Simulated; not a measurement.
**Run report: HfH3O3F, nudged elastic band**

System: HfH3O3F.
Method: UKS PBE-D4/def2-SVP.

It belongs to a series of runs on one base structure; here: band between the two ends.

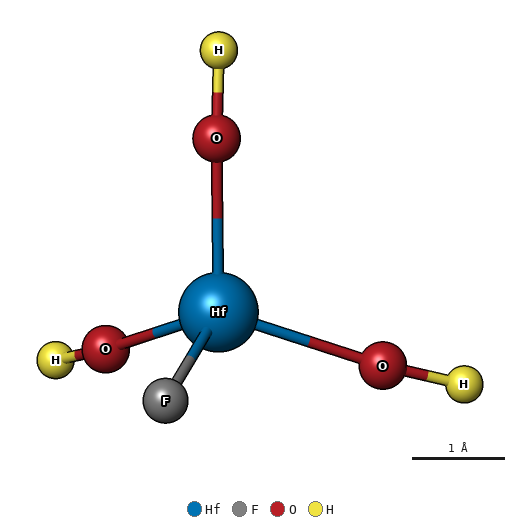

Figure 1. The input geometry (ball-and-stick view, seen at a tilt). Sticks mark near contacts. Bond lengths as drawn: F–Hf 1.94 Å, Hf–O 1.93 Å and H–O 0.96 Å.

The input:
```yaml
crystal:
  periodic: [false, false, false]
  atoms:
    - { symbol: Hf, position_ang: [0.313268, -0.193109, -0.034105] }
    - { symbol: F, position_ang: [1.95236, -1.209263, -0.224892] }
    - { symbol: O, position_ang: [-0.748571, -0.444817, -1.6313] }
    - { symbol: H, position_ang: [-1.351868, -0.504007, -2.380304] }
    - { symbol: O, position_ang: [0.77576, 1.672444, 0.187185] }
    - { symbol: O, position_ang: [-0.632333, -0.849228, 1.521048] }
    - { symbol: H, position_ang: [0.883644, 2.623717, 0.296741] }
    - { symbol: H, position_ang: [-1.192261, -1.095737, 2.265526] }
magnetization:
  spin_polarized: true
basis:
  gaussian: { orbitals: def2-SVP }
hamiltonian:
  xc: pbe
  dispersion: d4
neb:
  order_check: false
  images: 7
  f_tol: 0.05
  max_iterations: 60
  final_atoms:
    - { symbol: Hf, position_ang: [-0.85696328, 0.79446259, 0.1619766] }
    - { symbol: F, position_ang: [0.23509576, -2.27627714, -0.5998571] }
    - { symbol: O, position_ang: [-0.35105775, 0.01048416, -1.39552867] }
    - { symbol: H, position_ang: [0.05839941, -1.42026781, -1.0785275] }
    - { symbol: O, position_ang: [0.3099594, 2.33022645, 0.49973616] }
    - { symbol: O, position_ang: [-0.42391322, -0.63820821, 1.39491683] }
    - { symbol: H, position_ang: [1.14050367, 2.65110255, 0.11211181] }
    - { symbol: H, position_ang: [-0.11202499, -1.4515226, 0.90507088] }
  initial_path:
    images:
      - { positions_ang: [[0.313268, -0.193109, -0.034105], [1.95236, -1.209263, -0.224892], [-0.748571, -0.444817, -1.6313], [-1.351868, -0.504007, -2.380304], [0.77576, 1.672444, 0.187185], [-0.632333, -0.849228, 1.521048], [0.883644, 2.623717, 0.296741], [-1.192261, -1.095737, 2.265526]] }
      - { positions_ang: [[0.03187229, 0.0049841, 0.04158865], [1.74640614, -1.12580287, -0.28402022], [-0.805487, -0.37829416, -1.56399492], [-0.97425188, -0.55746243, -2.07718059], [0.7177317, 1.72521049, 0.19238726], [-0.70214547, -0.81849909, 1.53654253], [0.9772605, 2.33775026, 0.14611539], [-0.99138727, -1.1878863, 2.0084609]] }
      - { positions_ang: [[-0.24952342, 0.20307721, 0.1172823], [1.54045228, -1.04234274, -0.34314844], [-0.86240301, -0.31177132, -1.49668984], [-0.59663576, -0.61091786, -1.77405719], [0.65970339, 1.77797698, 0.19758951], [-0.77195794, -0.78777019, 1.55203707], [1.07087701, 2.05178352, -0.00451021], [-0.79051355, -1.28003559, 1.7513958]] }
      - { positions_ang: [[-0.53091913, 0.40117031, 0.19297595], [1.33449842, -0.95888261, -0.40227665], [-0.91931901, -0.24524849, -1.42938475], [-0.21901963, -0.6643733, -1.47093378], [0.60167509, 1.83074347, 0.20279177], [-0.84177041, -0.75704128, 1.5675316], [1.16449351, 1.76581678, -0.15513582], [-0.58963982, -1.37218489, 1.49433069]] }
      - { positions_ang: [[-0.81231484, 0.59926341, 0.2686696], [1.12854455, -0.87542248, -0.46140487], [-0.97623502, -0.17872565, -1.36207967], [0.15859649, -0.71782873, -1.16781037], [0.54364678, 1.88350996, 0.20799403], [-0.91158289, -0.72631237, 1.58302613], [1.25811002, 1.47985004, -0.30576143], [-0.3887661, -1.46433418, 1.23726559]] }
      - { positions_ang: [[-0.82347695, 0.64806321, 0.24199635], [0.90518236, -1.22563614, -0.49601793], [-0.8199407, -0.1314232, -1.37044192], [0.13354722, -0.8934385, -1.14548966], [0.48522493, 1.99518908, 0.28092956], [-0.78966547, -0.70428633, 1.53599881], [1.22870843, 1.77266317, -0.20129312], [-0.31958082, -1.46113129, 1.15421691]] }
      - { positions_ang: [[-0.83463906, 0.696863, 0.2153231], [0.68182016, -1.57584981, -0.53063099], [-0.66364638, -0.08412075, -1.37880417], [0.10849795, -1.06904827, -1.12316894], [0.42680309, 2.1068682, 0.35386509], [-0.66774805, -0.68226029, 1.48897148], [1.19930684, 2.0654763, -0.09682481], [-0.25039554, -1.45792839, 1.07116823]] }
      - { positions_ang: [[-0.84580117, 0.7456628, 0.18864985], [0.45845796, -1.92606347, -0.56524404], [-0.50735206, -0.03681829, -1.38716642], [0.08344868, -1.24465804, -1.10084822], [0.36838124, 2.21854733, 0.42680062], [-0.54583064, -0.66023425, 1.44194415], [1.16990526, 2.35828943, 0.0076435], [-0.18121027, -1.45472549, 0.98811956]] }
      - { positions_ang: [[-0.85696328, 0.79446259, 0.1619766], [0.23509576, -2.27627714, -0.5998571], [-0.35105775, 0.01048416, -1.39552867], [0.05839941, -1.42026781, -1.0785275], [0.3099594, 2.33022645, 0.49973616], [-0.42391322, -0.63820821, 1.39491683], [1.14050367, 2.65110255, 0.11211181], [-0.11202499, -1.4515226, 0.90507088]] }
```

Launch command:
```bash
dft run input.yaml --threads 4 --pin off --max-ram 5120MiB --backend cpu --events-out ev --progress --plain --runs-dir out
```

What the program printed:
```
Engine: dft, aarch64-unknown-linux-gnu
Functional definition: PBE
  parameter kappa = 0.804
  parameter beta = 0.06672455060314922
  exchange = pbe_x(kappa = kappa, mu = beta*pi^2/3)
  correlation = pbe_c(beta = beta)
1065 factors; their error is unknown
mean field evaluation 1: about -10186.7062 eV, gradient 7.5e1 eV
mean field evaluation 2: about -10046.1630 eV, gradient 1.9e2 eV
mean field evaluation 4: about -10205.1545 eV, gradient 1.6e1 eV
mean field evaluation 8: about -10205.9771 eV, gradient 1.6e-1 eV
mean field evaluation 16: about -10205.9074 eV, gradient 1.3e-4 eV
mean field -10205.90741294 eV, -375.0601796129 hartree, gradient 2.2e-5 eV, S^2 0.000000; 0 other end points of the search recorded, 0 dependent functions left out
the calculation of the forces begins
reference -10205.90748769 eV, -375.0601823602 hartree; 24, 24 occupied and 79, 79 virtual orbitals, 1065 factors
1065 factors; their error is unknown
mean field evaluation 32: about -10202.7785 eV, gradient 1.7e-3 eV
mean field -10202.77854877 eV, -374.9451959754 hartree, gradient 3.5e-5 eV, S^2 0.000000; 0 other end points of the search recorded, 0 dependent functions left out
[... from here on the field's lines of each further geometry are left out, up to the last ...]
NEB iter   1: max|band force component| = 1.243e2 eV/Å  barrier→ = 60.5513 eV  barrier← = 57.4527 eV  Δτ_max = 0.2000 Å  (278 SCF iters)
NEB iter   2: max|band force component| = 2.043e1 eV/Å  barrier→ = 8.9114 eV  barrier← = 5.8128 eV  Δτ_max = 0.2000 Å  (261 SCF iters)
NEB iter   3: max|band force component| = 1.329e1 eV/Å  barrier→ = 4.3300 eV  barrier← = 1.2315 eV  Δτ_max = 0.1957 Å  (252 SCF iters)
NEB iter   4: max|band force component| = 6.382e0 eV/Å  barrier→ = 3.2495 eV  barrier← = 0.1509 eV  Δτ_max = 0.1984 Å  (242 SCF iters)
NEB iter   5: max|band force component| = 3.325e0 eV/Å  barrier→ = 3.2296 eV  barrier← = 0.1310 eV  Δτ_max = 0.1995 Å  (247 SCF iters)
NEB iter   6: max|band force component| = 1.599e0 eV/Å  barrier→ = 3.2759 eV  barrier← = 0.1773 eV  Δτ_max = 0.1665 Å  (242 SCF iters)
NEB iter   7: max|band force component| = 1.477e0 eV/Å  barrier→ = 3.2023 eV  barrier← = 0.1037 eV  Δτ_max = 0.0787 Å  (244 SCF iters)
NEB iter   8: max|band force component| = 7.166e-1 eV/Å  barrier→ = 3.1991 eV  barrier← = 0.1006 eV  Δτ_max = 0.0324 Å  (228 SCF iters)
NEB iter   9: max|band force component| = 2.660e-1 eV/Å  barrier→ = 3.1984 eV  barrier← = 0.0998 eV  CI = image 6  Δτ_max = 0.1600 Å  (227 SCF iters)
NEB iter  10: max|band force component| = 8.147e-1 eV/Å  barrier→ = 3.3069 eV  barrier← = 0.2083 eV  CI = image 6  Δτ_max = 0.0795 Å  (236 SCF iters)
NEB iter  11: max|band force component| = 5.998e-1 eV/Å  barrier→ = 3.3081 eV  barrier← = 0.2095 eV  CI = image 6  Δτ_max = 0.0622 Å  (232 SCF iters)
NEB iter  12: max|band force component| = 4.595e-1 eV/Å  barrier→ = 3.2830 eV  barrier← = 0.1844 eV  CI = image 6  Δτ_max = 0.0793 Å  (226 SCF iters)
NEB iter  13: max|band force component| = 1.678e-1 eV/Å  barrier→ = 3.2667 eV  barrier← = 0.1681 eV  CI = image 6  Δτ_max = 0.1586 Å  (219 SCF iters)
NEB iter  14: max|band force component| = 3.017e-1 eV/Å  barrier→ = 3.2380 eV  barrier← = 0.1394 eV  CI = image 6  Δτ_max = 0.0792 Å  (225 SCF iters)
NEB iter  15: max|band force component| = 1.628e-1 eV/Å  barrier→ = 3.2295 eV  barrier← = 0.1310 eV  CI = image 6  Δτ_max = 0.0774 Å  (222 SCF iters)
NEB iter  16: max|band force component| = 2.511e-1 eV/Å  barrier→ = 3.2393 eV  barrier← = 0.1407 eV  CI = image 6  Δτ_max = 0.0390 Å  (225 SCF iters)
NEB iter  17: max|band force component| = 1.985e-1 eV/Å  barrier→ = 3.2382 eV  barrier← = 0.1396 eV  CI = image 6  Δτ_max = 0.0390 Å  (229 SCF iters)
NEB iter  18: max|band force component| = 7.180e-2 eV/Å  barrier→ = 3.2369 eV  barrier← = 0.1383 eV  CI = image 6  Δτ_max = 0.0674 Å  (226 SCF iters)
NEB iter  19: max|band force component| = 7.283e-2 eV/Å  barrier→ = 3.2366 eV  barrier← = 0.1381 eV  CI = image 6  Δτ_max = 0.0108 Å  (221 SCF iters)
the calculation of the forces begins
reference -10202.73427389 eV, -374.9435689037 hartree; 24, 24 occupied and 79, 79 virtual orbitals, 1065 factors
1065 factors; their error is unknown
mean field evaluation 1280: about -10202.7098 eV, gradient 1.1e-1 eV
mean field -10202.63840549 eV, -374.9400458051 hartree, gradient 1.2e-5 eV, S^2 0.000000; 1 other end points of the search recorded, 0 dependent functions left out
the calculation of the forces begins
reference -10202.63847079 eV, -374.9400482047 hartree; 24, 24 occupied and 79, 79 virtual orbitals, 1065 factors
NEB iter  20: max|band force component| = 2.267e-2 eV/Å  barrier→ = 3.2365 eV  barrier← = 0.1379 eV  CI = image 6  Δτ_max = 0.0000 Å  (458 SCF iters)
```

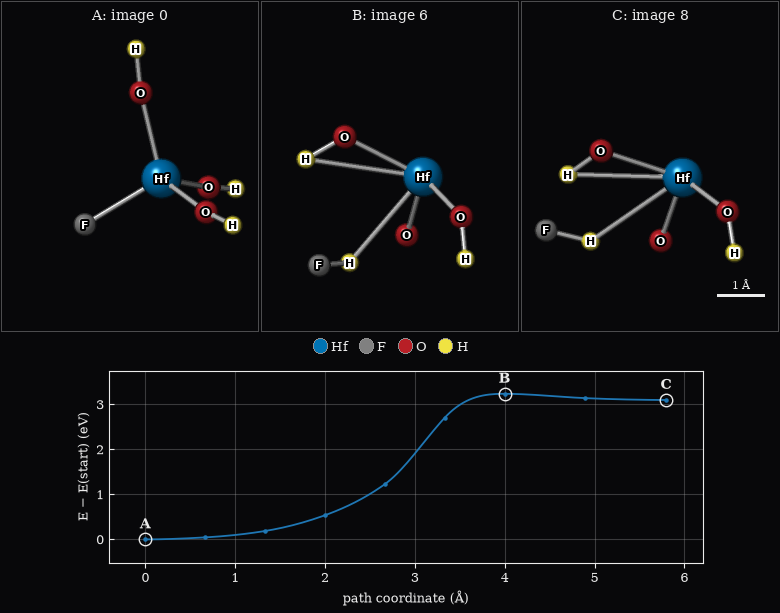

Figure 2. Images of the last band (counted from 0; ball-and-stick, seen at a tilt) above the energy along the path; the line is a cubic interpolation that uses the forces. The highest image is number 6, 3.237 eV above the start and 0.138 eV above the end (the climbing image); the end lies 3.099 eV above the start. The path is 5.80 Å long. The band converged in 20 iterations.

```
Total energy: -10202.79598944 eV, -374.9458369086 hartree
Atom 0 at    -0.953341     0.703408     0.213166 Å, force     0.000691     0.013577     0.003378 eV/Å
Atom 1 at     0.941781    -1.414412    -0.613070 Å, force    -0.020267     0.009158    -0.005950 eV/Å
Atom 2 at    -0.941347    -0.054950    -1.437831 Å, force    -0.000356    -0.004358    -0.006553 eV/Å
Atom 3 at     0.225181    -1.023694    -1.176727 Å, force     0.017002    -0.008185     0.009051 eV/Å
Atom 4 at     0.538554     1.963599     0.338052 Å, force    -0.002753    -0.006639    -0.003636 eV/Å
Atom 5 at    -0.811507    -0.734852     1.532994 Å, force     0.005585    -0.007721     0.001540 eV/Å
Atom 6 at     1.348521     2.127694    -0.171726 Å, force     0.000988     0.003874     0.002328 eV/Å
Atom 7 at    -0.347842    -1.566793     1.315041 Å, force    -0.000890     0.000294    -0.000159 eV/Å
Dipole moment:    -0.589245     0.689758     0.282562 e Å
this run last wrote the band of iteration 20 to [file]
```

The last band as extended XYZ (Å, eV, eV/Å):
```
8
Properties=species:S:1:pos:R:3:forces:R:3 image=0 energy=-10206.03245
Hf    0.3133   -0.1931   -0.0341    0.0036  -0.0023  -0.0010
F     1.9524   -1.2093   -0.2249    0.0008  -0.0001   0.0005
O    -0.7486   -0.4448   -1.6313   -0.0004  -0.0004  -0.0011
H    -1.3519   -0.5040   -2.3803   -0.0009   0.0008   0.0008
O     0.7758    1.6724    0.1872   -0.0019   0.0011  -0.0005
O    -0.6323   -0.8492    1.5210   -0.0017   0.0008  -0.0007
H     0.8836    2.6237    0.2967    0.0002  -0.0006   0.0012
H    -1.1923   -1.0957    2.2655    0.0004   0.0006   0.0008
8
Properties=species:S:1:pos:R:3:forces:R:3 image=1 energy=-10205.98700
Hf    0.2246   -0.0745    0.0459    0.0273  -0.0235  -0.0140
F     1.8059   -1.1557   -0.2075    0.0475  -0.0035   0.0094
O    -0.8300   -0.3230   -1.5576    0.0280  -0.0260  -0.0075
H    -1.1905   -0.6932   -2.3716   -0.0570   0.0338  -0.0242
O     0.7532    1.7799    0.3082    0.0084  -0.0170  -0.0128
O    -0.6970   -0.7384    1.6268    0.0147  -0.0051  -0.0024
H     1.0801    2.6501    0.0476   -0.0330   0.0131   0.0226
H    -1.1463   -1.4452    2.1081   -0.0360   0.0282   0.0290
8
Properties=species:S:1:pos:R:3:forces:R:3 image=2 energy=-10205.84495
Hf    0.0865    0.0489    0.0963    0.1010  -0.0666  -0.0177
F     1.5781   -1.1241   -0.2168    0.1500  -0.0200   0.0106
O    -0.9315   -0.2107   -1.5565    0.0422  -0.0175   0.0172
H    -0.8576   -0.9070   -2.2273   -0.1498   0.0171  -0.1174
O     0.6869    1.8947    0.3579    0.0081  -0.0312  -0.0011
O    -0.8111   -0.6799    1.6848    0.0399   0.0134  -0.0190
H     1.2121    2.5828   -0.0764   -0.0645   0.0725   0.0380
H    -0.9634   -1.6048    1.9379   -0.1269   0.0323   0.0894
8
Properties=species:S:1:pos:R:3:forces:R:3 image=3 energy=-10205.49486
Hf   -0.1137    0.1735    0.1271    0.2628  -0.1620  -0.0113
F     1.2933   -1.0787   -0.2107    0.3394  -0.0297   0.0344
O    -0.9895   -0.1994   -1.6009   -0.0209   0.0240   0.0409
H    -0.5302   -0.9648   -1.9958   -0.2700  -0.0462  -0.3426
O     0.6500    1.9733    0.3512    0.0009  -0.0039   0.0141
O    -0.9065   -0.6944    1.7160   -0.0063   0.0567  -0.0139
H     1.3287    2.4432   -0.1597   -0.0680   0.1788   0.0524
H    -0.7321   -1.6526    1.7726   -0.2379  -0.0177   0.2259
8
Properties=species:S:1:pos:R:3:forces:R:3 image=4 energy=-10204.80401
Hf   -0.3465    0.3085    0.1462    0.6780  -0.4445  -0.0205
F     0.9777   -1.0627   -0.2484    0.3964   0.2965   0.3487
O    -0.9824   -0.2013   -1.6416   -0.1594  -0.0373  -0.1491
H    -0.3014   -0.9167   -1.6906   -0.5264  -0.0532  -0.7825
O     0.6747    1.9768    0.3460    0.0694   0.0648   0.0571
O    -0.9034   -0.7369    1.7253   -0.1424   0.0069   0.1464
H     1.4202    2.2648   -0.2064   -0.0201   0.2743   0.0253
H    -0.5390   -1.6324    1.5694   -0.2956  -0.1076   0.3745
8
Properties=species:S:1:pos:R:3:forces:R:3 image=5 energy=-10203.32755
Hf   -0.6638    0.4779    0.1565    1.0300  -0.8456  -0.1846
F     0.8460   -1.1678   -0.3982   -0.3073   0.9266   0.7565
O    -0.8935   -0.2060   -1.5844    0.2257  -0.5186  -0.5589
H    -0.0345   -0.8956   -1.3530   -0.9315   0.5083  -0.6675
O     0.5864    1.9709    0.3316    0.1526   0.0133   0.0335
O    -0.8312   -0.7664    1.6481   -0.0881  -0.1675   0.3593
H     1.3683    2.1859   -0.2022    0.0487   0.2377  -0.0043
H    -0.3777   -1.5989    1.4016   -0.1301  -0.1541   0.2660
8
Properties=species:S:1:pos:R:3:forces:R:3 image=6 energy=-10202.79592
Hf   -0.9533    0.7034    0.2132    0.0007   0.0136   0.0034
F     0.9418   -1.4144   -0.6131   -0.0203   0.0092  -0.0060
O    -0.9413   -0.0549   -1.4378   -0.0004  -0.0044  -0.0066
H     0.2252   -1.0237   -1.1767    0.0170  -0.0082   0.0091
O     0.5386    1.9636    0.3381   -0.0028  -0.0066  -0.0036
O    -0.8115   -0.7349    1.5330    0.0056  -0.0077   0.0015
H     1.3485    2.1277   -0.1717    0.0010   0.0039   0.0023
H    -0.3478   -1.5668    1.3150   -0.0009   0.0003  -0.0002
8
Properties=species:S:1:pos:R:3:forces:R:3 image=7 energy=-10202.89230
Hf   -1.0131    0.8193    0.2177   -0.0053   0.0135  -0.0010
F     0.6611   -1.9232   -0.5717   -0.0285  -0.0563   0.0058
O    -0.6924    0.0099   -1.3726    0.0248   0.0065   0.0081
H     0.1553   -1.2246   -1.0636   -0.0085  -0.0227   0.0117
O     0.4174    2.1370    0.4309   -0.0143   0.0201   0.0099
O    -0.6342   -0.6566    1.4200    0.0226   0.0072  -0.0122
H     1.2660    2.2441   -0.0303   -0.0121   0.0132   0.0144
H    -0.1602   -1.4058    0.9695    0.0212   0.0185  -0.0366
8
Properties=species:S:1:pos:R:3:forces:R:3 image=8 energy=-10202.93387
Hf   -0.8570    0.7945    0.1620   -0.0088  -0.0053  -0.0084
F     0.2351   -2.2763   -0.5999   -0.0014  -0.0107  -0.0006
O    -0.3511    0.0105   -1.3955   -0.0003  -0.0024   0.0011
H     0.0584   -1.4203   -1.0785   -0.0027   0.0076  -0.0001
O     0.3100    2.3302    0.4997    0.0173   0.0069  -0.0061
O    -0.4239   -0.6382    1.3949    0.0002  -0.0019   0.0031
H     1.1405    2.6511    0.1121   -0.0069   0.0102   0.0088
H    -0.1120   -1.4515    0.9051    0.0025  -0.0045   0.0023
```

Results in brief:

| quantity | value |
| --- | --- |
| outcome | converged |
| highest image above the start | 3.236 eV |
| highest image above the end | 0.138 eV |
| hardware | 4 threads of Arm Neoverse N1, 16 GiB of memory available, shared host |
| wall time | 7.2 min (CPU time 27 min) |
| peak memory | 0.2 GiB |

Notes:

Whether the highest image is a saddle point, and of what order, was not checked.
